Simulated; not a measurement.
**GaN: single-point calculation**

The run: single-point calculation of GaN (slab, 8 atoms in the cell). Method and program: DFT, PBEsol, dispersion d3bj, paw_fr, spin-orbit coupling, PAW set soft_1.

The run did not end well. Figures and captions count atoms from 1; the log counts them from 0 in places.

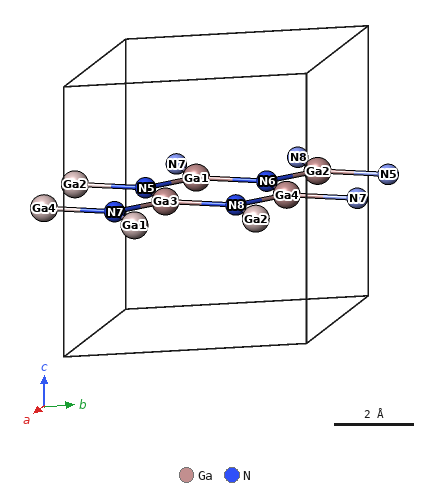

Fig. 1: The structure (ball-and-stick view of the cell of the calculation, with the vacuum cut short, seen slightly off an axis; neighbours outside the cell are drawn fainter; atoms are numbered from 1 in the order of the input). An atom can appear more than once, as a periodic image.

## Input
```yaml
crystal:
  lattice:
    - [6.4131455964, 0.0, 0.0]
    - [-3.2065727982, 5.5539470046, 0.0]
    - [0.0, 0.0, 16.6]
  atoms:
    - { symbol: Ga, position: [0.1666666667, 0.3333333333, 0.2409638554] }
    - { symbol: Ga, position: [0.1666666667, 0.8333333333, 0.2409638554] }
    - { symbol: Ga, position: [0.6666666667, 0.3333333333, 0.2409638554] }
    - { symbol: Ga, position: [0.6666666667, 0.8333333333, 0.2409638554] }
    - { symbol: "N", position: [0.3333333333, 0.1666666667, 0.2409638554] }
    - { symbol: "N", position: [0.3333333333, 0.6666666667, 0.2409638554] }
    - { symbol: "N", position: [0.8333333333, 0.1666666667, 0.2409638554] }
    - { symbol: "N", position: [0.8333333333, 0.6666666667, 0.2409638554] }
kpoints:
  mp_grid: { grid: [6, 6, 1] }
hamiltonian:
  xc: pbesol
  pseudopotentials: { kind: paw_fr, paw: { folder: soft_1 } }
  dispersion: d3bj
scf:
  occupations: { method: gaussian, width: 0.05 }
output:
  forces: true
  eigenvalues: true
efield:
  axis: 3
  dipole_correction: true
  ramp_width: 0.04
magnetization:
  noncollinear: true
  spin_orbit: true
```

Launch command:
```bash
dft run input.yaml --threads 1 --pin off --max-ram 3072MiB --backend cpu --events-out ev --progress --plain --runs-dir out
```

## Log
```
Warning: [file] the record states the generating functional pbe (its physics header spells it `PBE`), which answers neither for hamiltonian.xc's functional nor for the pbesol family's — results may be inconsistent (PPs are generated against a specific XC)
Warning: [file] the record states the generating functional pbe (its physics header spells it `PBE`), which answers neither for hamiltonian.xc's functional nor for the pbesol family's — results may be inconsistent (PPs are generated against a specific XC)
Engine: dft, aarch64-unknown-linux-gnu
Pseudopotentials: kind: paw_fr
Pseudopotential: Ga, paw, valence charge 13, recommended cutoff 420 eV (normal), [file]
Pseudopotential: N, paw, valence charge 5, recommended cutoff 420 eV (normal), [file]
Functional definition: PBEsol
  exchange = pbesol_x
  correlation = pbesol_c
non-collinear run that drives no moment, with spin-orbit: no starting moment large enough to seed its density (crystal.atoms[].spin), no starting occupations that ask for one, no magnetisation constraint and no magnetic field, so the semilocal B_xc is pinned to zero
Crystal: 8 atoms, lattice volume = 591.263 Å³
Basis set: ecut = 420 eV, 11599 PW (Γ), exchange–correlation on 90×90×240 points (8 copies of the dense FFT grid, shifted against one another)
Bands: 88, of which v1, the nominal top of the filled ones, is band 72 counted from 1 (71 counted from 0)
Symmetry: 24 space group operations + 24 with time reversal
k-points: 7 of 36 (time reversal used)
Projection manifold: j_resolved (fully-relativistic pseudo-atomic orbitals)
Non-local potential: Ga, projectors of the file, resolved by j, l = 0: 2, l = 1: 4, l = 2: 6, l = 3: 2
Non-local potential: N, projectors of the file, resolved by j, l = 0: 2, l = 1: 4, l = 2: 2
PAW form: soft (Blöchl's): semilocal exchange-correlation on the pseudo side does not see the compensation charge
PAW frozen core: Ga, regenerated for the run's functional, and the local potential with it (the file was generated under x = pbe(κ = 0.804, μ = 0.2195149727645171), c = pbe(β = 0.06672455060314922))
PAW frozen core: N, regenerated for the run's functional, and the local potential with it (the file was generated under x = pbe(κ = 0.804, μ = 0.2195149727645171), c = pbe(β = 0.06672455060314922))
PAW one-centre angular grid: Ga, 590 points (default); XC on 64 Gauss nodes
PAW one-centre angular grid: N, 110 points (default); XC on 64 Gauss nodes
Initial density: superposition of atomic densities (neutral atoms: chi_scale 0, normalization atom)
Initial wavefunctions: pseudopotential atomic-orbital guess
Functional: x = pbesol(κ = 0.804, μ = 0.12345679012345678), c = pbesol(β = 0.046)
SCF iter   1: F=—  HF=-16498.913188 eV  |F-HF|=—  |Δ(HF+E_count)|=         —  Δρ=6.91e-2  dr2=3.71e1  dr2_m=0.00e0 (ungated)  ethr=3.10e-3  |M|=0.00e0 ∫|m|=0.00e0 μB  |m|>n=0.0e0 m-floor=0.0e0 τ_xc=0.0e0  β_m=0.30  p=-0.000 e·Å  D=-1.62e-6 V/Å  ΔV_dip=0.00 eV  dr2_dipole=3.05e-10  V_vac-E_F(+/−)=8.30/8.30 eV  ⟨swp⟩=6.0  Hψ=3080  notcnv=0  defer=14
efield: sawtooth ramp at fractional position 0.7210 (placed from the atoms, in the widest stretch of the axis that holds none; the zero of the levels goes with the place), width 0.0400; the density the first Hamiltonian is built on has a dipole p = -0.000 e·Å; the dipole correction subtracts the counter field D = -1.62e-6 V/Å, which shifts the + side's vacuum level by +0.00 eV against the − side's; the planar-averaged density in the ramp window peaks in size at 4.4e-6 e/Å³
preconditioner: auto → Resta (q_TF=auto, 1.921 Å⁻¹)  ε∞=1.7  [insulator: Δε(μ)=4.218 eV  Ē_g=15.113 eV  σ=0.050 eV  W_gap=1.00  n_scr=64 (ndim 8)  ℏωp=13.0 eV  f_vac=0.719  D(μ)=0.00/eV (n_scr^D=0)  ε∞_Penn≈1.7  vacuum switching on, ρ_ref=1.7e-2 e/Å³]
spin=Noncollinear: Resta preconditioning applied to the charge; magnetization (m_x, m_y, m_z) channels mix plain (no charge-response kernel on spin).
SCF iter   2: F=—  HF=-16489.289167 eV  |F-HF|=—  |Δ(HF+E_count)|=    9.62e0  Δρ=2.21e-2  dr2=3.00e0  dr2_m=0.00e0 (ungated)  ethr=3.10e-3  |M|=0.00e0 ∫|m|=0.00e0 μB  |m|>n=0.0e0 m-floor=0.0e0 τ_xc=0.0e0  β_m=0.35  p=-0.000 e·Å  D=-4.91e-6 V/Å  ΔV_dip=0.00 eV  dr2_dipole=1.65e-9  V_vac-E_F(+/−)=5.95/5.95 eV  ⟨swp⟩=3.6  Hψ=1383  notcnv=0  defer=74
SCF iter   3: F=—  HF=-16488.716568 eV  |F-HF|=—  |Δ(HF+E_count)|=   5.73e-1  Δρ=1.34e-2  dr2=5.53e-1  dr2_m=0.00e0 (ungated)  ethr=3.10e-3  |M|=0.00e0 ∫|m|=0.00e0 μB  |m|>n=0.0e0 m-floor=0.0e0 τ_xc=0.0e0  β_m=0.60  p=-0.000 e·Å  D=-1.92e-5 V/Å  ΔV_dip=0.00 eV  dr2_dipole=3.07e-9  V_vac-E_F(+/−)=5.01/5.01 eV  ⟨swp⟩=2.6  Hψ=889  notcnv=0  defer=68
SCF iter   4: F=—  HF=-16488.650801 eV  |F-HF|=—  |Δ(HF+E_count)|=   6.58e-2  Δρ=2.57e-3  dr2=3.36e-2  dr2_m=0.00e0 (ungated)  ethr=7.68e-4  |M|=0.00e0 ∫|m|=0.00e0 μB  |m|>n=0.0e0 m-floor=0.0e0 τ_xc=0.0e0  β_m=0.53  p=0.000 e·Å  D=2.07e-5 V/Å  ΔV_dip=-0.00 eV  dr2_dipole=1.56e-8  V_vac-E_F(+/−)=4.48/4.48 eV  ⟨swp⟩=3.0  Hψ=898  notcnv=0  defer=68
SCF iter   5: F=—  HF=-16488.641896 eV  |F-HF|=—  |Δ(HF+E_count)|=   8.90e-3  Δρ=5.51e-4  dr2=2.03e-3  dr2_m=0.00e0 (ungated)  ethr=4.66e-5  |M|=0.00e0 ∫|m|=0.00e0 μB  |m|>n=0.0e0 m-floor=0.0e0 τ_xc=0.0e0  β_m=0.70  p=-0.000 e·Å  D=-3.73e-6 V/Å  ΔV_dip=0.00 eV  dr2_dipole=8.64e-11  V_vac-E_F(+/−)=4.35/4.35 eV  ⟨swp⟩=2.4  Hψ=1084  notcnv=0  defer=68
SCF iter   6: F=—  HF=-16488.642553 eV  |F-HF|=—  |Δ(HF+E_count)|=   6.57e-4  Δρ=2.23e-4  dr2=2.77e-4  dr2_m=0.00e0 (ungated)  ethr=2.82e-6  |M|=0.00e0 ∫|m|=0.00e0 μB  |m|>n=0.0e0 m-floor=0.0e0 τ_xc=0.0e0  β_m=0.76  p=-0.000 e·Å  D=-7.00e-6 V/Å  ΔV_dip=0.00 eV  dr2_dipole=5.47e-10  V_vac-E_F(+/−)=4.29/4.29 eV  ⟨swp⟩=2.0  Hψ=1046  notcnv=0  defer=68
SCF iter   7: F=—  HF=-16488.642551 eV  |F-HF|=—  |Δ(HF+E_count)|=   1.98e-6  Δρ=3.97e-5  dr2=7.44e-6  dr2_m=0.00e0 (ungated)  ethr=3.85e-7  |M|=0.00e0 ∫|m|=0.00e0 μB  |m|>n=0.0e0 m-floor=0.0e0 τ_xc=0.0e0  β_m=0.88  p=0.000 e·Å  D=4.26e-6 V/Å  ΔV_dip=-0.00 eV  dr2_dipole=6.30e-10  V_vac-E_F(+/−)=4.30/4.30 eV  ⟨swp⟩=3.0  Hψ=1054  notcnv=0  defer=68
```

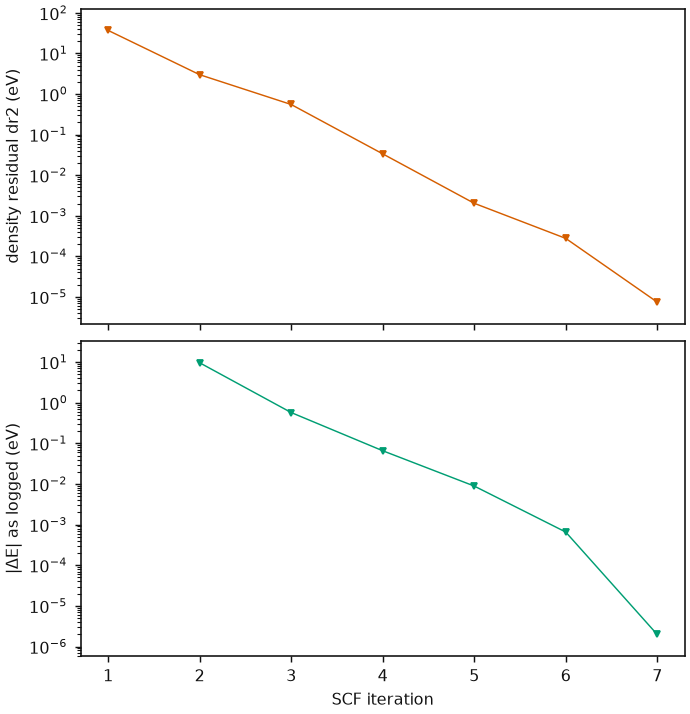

Fig. 2: Convergence of the self-consistent field: density residual dr2 and size of the energy change against the SCF iteration. The run ended after 7 iterations.

## Outcome

```csv
quantity,value
outcome,stopped at the time limit
hardware,"1 thread of Arm Neoverse V2, 24 GiB of memory available, shared host"
wall time,87 s
peak memory,1.7 GiB
```

## Diagnosis

Settings chosen away from the usual ones: hamiltonian.pseudopotentials set to {"kind": "paw_fr"}; magnetization set to {"noncollinear": true, "spin_orbit": true}; hamiltonian.xc set to pbesol (from pbe); basis.ecutwfc removed. The run was cut off by its time limit, so the output is incomplete. The program warns: the PAW datasets were made with another functional.
